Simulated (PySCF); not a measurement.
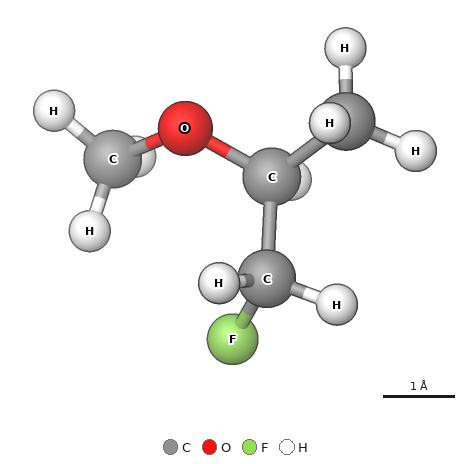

**Figure 1.** The input geometry (ball-and-stick view, seen at a tilt).

Run report: C4H9FO, NMR shielding calculation

System: C4H9FO.
Method: GIAO KT2/pcJ-1 NMR shielding, non-relativistic, IEF-PCM cyclohexane (PySCF 2.14.0).

The geometry comes from this level: GFN2-xTB. It belongs to a series of runs on one base structure; here: solvent cyclohexane; KT2/pcJ-1; aux def2-qzvpp-jkfit. Figures and captions count atoms from 1; the log counts them from 0 in places.

### The input
```
{"job": {"kind": "nmr", "xc": "KT2", "basis": "pcJ-1", "solvent": "cyclohexane", "pop": false, "scf": {"aux": "def2-qzvpp-jkfit"}}, "charge": 0, "multiplicity": 1}
C      1.995918    -0.144139     0.385796
O      0.694231    -0.570116     0.712760
C     -0.290044    -0.245035    -0.245330
C     -1.547391    -1.027002     0.121536
C     -0.595523     1.259988    -0.277963
F      0.279409     1.931831    -1.099529
H      2.296435    -0.518421    -0.600101
H      2.085490     0.946533     0.388571
H      2.651128    -0.561546     1.147786
H      0.060244    -0.540482    -1.249438
H     -1.929275    -0.681424     1.078363
H     -2.310762    -0.900713    -0.640560
H     -1.301020    -2.080836     0.210449
H     -0.496621     1.692828     0.721834
H     -1.596632     1.446525    -0.676088
```

The first line tells a small driver script what to run in PySCF; the rest is the geometry in Å.

Launch command:
```bash
OMP_NUM_THREADS=1 python <driver script> task.json out
```

### Output
```
final grid: 115992 points
cycle   1  E = -337.9040718166  dE =  4.353e-01  |g| = 8.971e-01  |ddm| = 2.824e+00
cycle   2  E = -337.5668086879  dE =  3.373e-01  |g| = 1.629e+00  |ddm| = 2.428e+00
cycle   3  E = -338.0365001737  dE = -4.697e-01  |g| = 1.953e-01  |ddm| = 1.910e+00
cycle   4  E = -338.0435510642  dE = -7.051e-03  |g| = 6.950e-02  |ddm| = 1.858e-01
cycle   5  E = -338.0444793637  dE = -9.283e-04  |g| = 1.638e-02  |ddm| = 5.206e-02
cycle   6  E = -338.0445098310  dE = -3.047e-05  |g| = 8.460e-03  |ddm| = 1.550e-02
cycle   7  E = -338.0445233303  dE = -1.350e-05  |g| = 1.030e-03  |ddm| = 6.849e-03
cycle   8  E = -338.0445234619  dE = -1.316e-07  |g| = 5.909e-04  |ddm| = 1.183e-03
cycle   9  E = -338.0445235392  dE = -7.725e-08  |g| = 1.002e-04  |ddm| = 5.200e-04
cycle  10  E = -338.0445235414  dE = -2.194e-09  |g| = 2.329e-05  |ddm| = 1.061e-04
cycle  11  E = -338.0445235415  dE = -1.036e-10  |g| = 1.017e-05  |ddm| = 2.480e-05
converged SCF energy = -338.0445235415

GIAO shielding tensors (ppm)
atom      isotropic    diamagn.    paramagn.     s11        s22        s33       span
  0 C      126.702     249.703    -123.001     94.315    101.948    183.844     89.529
  1 O      271.134     400.193    -129.059    225.325    264.563    323.514     98.189
  2 C      102.811     248.341    -145.530     83.639     89.732    135.062     51.423
  3 C      170.270     252.268     -81.998    147.066    172.378    191.366     44.300
  4 C       92.005     249.244    -157.239     53.006     81.014    141.993     88.987
  5 F      392.222     478.056     -85.833    349.344    366.905    460.418    111.074
  6 H       28.242      29.619      -1.377     24.849     25.996     33.880      9.031
  7 H       27.675      29.833      -2.158     23.533     26.274     33.217      9.684
  8 H       27.796      29.033      -1.237     23.909     25.428     34.051     10.142
  9 H       27.875      31.452      -3.577     26.059     27.002     30.565      4.506
 10 H       30.814      30.081       0.733     27.467     29.188     35.786      8.319
 11 H       30.883      29.859       1.023     26.689     28.641     37.318     10.630
 12 H       30.555      29.752       0.803     26.523     28.578     36.565     10.043
 13 H       26.803      29.909      -3.106     23.500     27.391     29.518      6.017
 14 H       26.826      29.892      -3.066     21.735     28.713     30.030      8.296
```

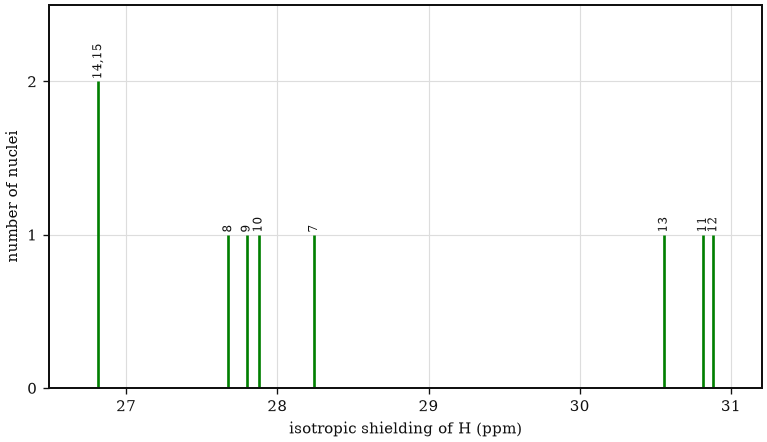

**Figure 2.** Isotropic shieldings of the hydrogen nuclei in this fixed geometry, labelled by atom number; shielding grows to the right, so chemical shift grows to the left. The least shielded is H14 (26.8 ppm), the most shielded H12 (30.9 ppm).

### Results in brief

| quantity | value |
| --- | --- |
| outcome | converged |
| total energy | −338.044524 hartree |
| HOMO | −5.92 eV |
| LUMO | 0.83 eV |
| dipole moment | 0.89 D |
| isotropic shielding, C | 92.0 to 170.3 ppm |
| isotropic shielding, O | 271.1 ppm |
| isotropic shielding, F | 392.2 ppm |
| isotropic shielding, H | 26.8 to 30.9 ppm |
| hardware | 1 CPU thread, shared host |
| wall time | 23 s |
| peak memory | 0.91 GiB |

### Notes

Settings chosen away from the usual ones: solvent cyclohexane; KT2/pcJ-1; aux def2-qzvpp-jkfit.

Hardware used: one thread of Arm Neoverse V1. The machine was shared with other jobs.
